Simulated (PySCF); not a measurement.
## Atomic calculation for Br⁺

Br⁺, configuration 1s2 2s2 2p6 3s2 3p6 3d10 4s1 4p4 5s1, multiplicity 5. Computed at this level: unrestricted B2PLYP, x2c-QZVPPall plus 1 even-tempered diffuse shell per l, spin-free X2C-1e, Gaussian nucleus (PySCF).

Output (extracts):
```
damping factor = 0
level_shift factor = 0
DIIS = <class 'pyscf.scf.diis.CDIIS'>
diis_start_cycle = 1
diis_space = 10
diis_damp = 0
SCF conv_tol = 1e-09
SCF conv_tol_grad = None
number electrons alpha = 19  beta = 15
XC functionals = 0.53*HF + 0.47*B88, 0.73*LYP
    A. D. Becke.,  Phys. Rev. A 38, 3098 (1988)
    C. Lee, W. Yang, and R. G. Parr.,  Phys. Rev. B 37, 785 (1988)
    B. Miehlich, A. Savin, H. Stoll, and H. Preuss.,  Chem. Phys. Lett. 157, 200 (1989)
cycle= 1 E= -2604.49675244501  delta_E= -0.0101  |g|= 0.0289  |ddm|= 0.289
cycle= 2 E= -2604.49699796749  delta_E= -0.000246  |g|= 0.0176  |ddm|= 0.075
cycle= 3 E= -2604.49706747239  delta_E= -6.95e-05  |g|= 0.00406  |ddm|= 0.0199
cycle= 4 E= -2604.49711580538  delta_E= -4.83e-05  |g|= 0.00173  |ddm|= 0.024
cycle= 5 E= -2604.49715336833  delta_E= -3.76e-05  |g|= 0.00098  |ddm|= 0.0268
cycle= 6 E= -2604.49716849911  delta_E= -1.51e-05  |g|= 0.000113  |ddm|= 0.0279
cycle= 7 E= -2604.49716856914  delta_E= -7e-08  |g|= 7.85e-06  |ddm|= 0.00189
cycle= 8 E= -2604.49716856938  delta_E= -2.39e-10  |g|= 1.84e-06  |ddm|= 0.000125
converged SCF energy = -2604.49716856938  <S^2> = 6.0033329  2S+1 = 5.001333
```

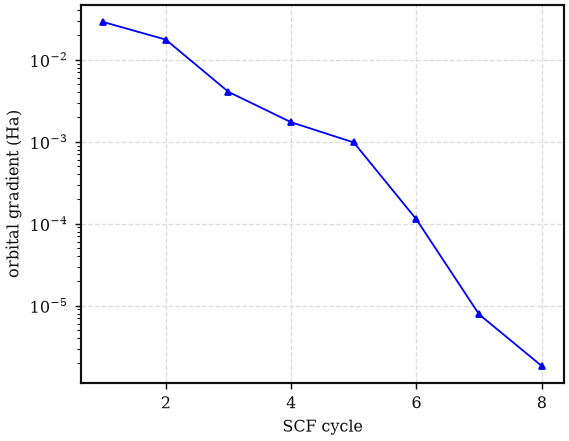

**Figure 1.** Convergence: orbital gradient against the SCF cycle. The residual falls at every step. It goes from 0.029 to 1.8×10⁻⁶ in 8 steps.

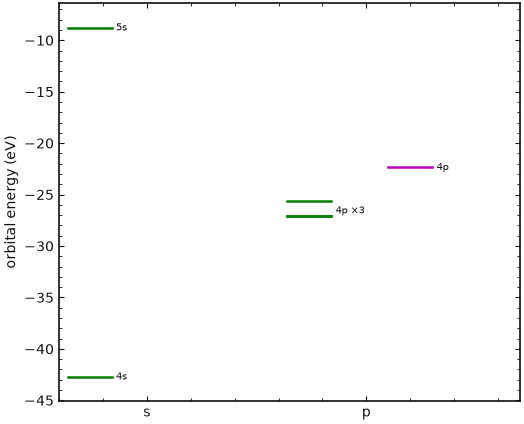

**Figure 2.** Orbital energies of the mean field, from the top down to −42.7 eV, by angular momentum, α spin at the left of each column and β at the right; ×n counts the orbitals under one label. Empty levels that the record names by l alone aren't drawn. The highest filled orbital is 5s α at −8.78 eV, the lowest empty one s β at −29.9 eV.

The input:
```python
from pyscf import gto, scf, dft, mp, cc
import basis_set_exchange as bse
mol = gto.M(atom="Br 0 0 0", charge=1, spin=4, symmetry="D2h",
            basis=gto.basis.parse(bse.get_basis("x2c-QZVPPall", elements=["Br"], fmt="nwchem", augment_diffuse=1)),
            nucmod="G")
mf = dft.UKS(mol, xc="0.53*HF + 0.47*B88, 0.73*LYP").sfx2c1e()
mf.irrep_nelec = {'Ag': (7, 5), 'B1g': (1, 1), 'B2g': (1, 1), 'B3g': (1, 1), 'B1u': (3, 2), 'B2u': (3, 3), 'B3u': (3, 2)}
mf.kernel()
```

The script is an equivalent of what the driver set up; the driver started from orbitals of its own, so the log can be shorter than this script's would be, and it computed the properties (radii, ⟨L²⟩, response) afterwards. It held the occupations shell by shell, which the script's counts by irreducible representation don't always enforce. The second-order step of the double hybrid, with the core frozen, followed the SCF and isn't in the script.

Key numbers:

```tsv
quantity	value
outcome	converged
total energy	−2604.5317 hartree
mean-field energy	−2604.4972 hartree
second-order correlation (valence shells only, unscaled; the total energy holds 0.27 of it)	−0.127900 hartree
⟨S²⟩	6.003
⟨L²⟩	2.10
SCF iterations	8
hardware	1 CPU thread, shared host
CPU time	2.7 s (integrals apart)
```

Remarks:

The driver held the occupations shell by shell, and empty s levels lie below the filled 4p. This is not the ground configuration of the species.
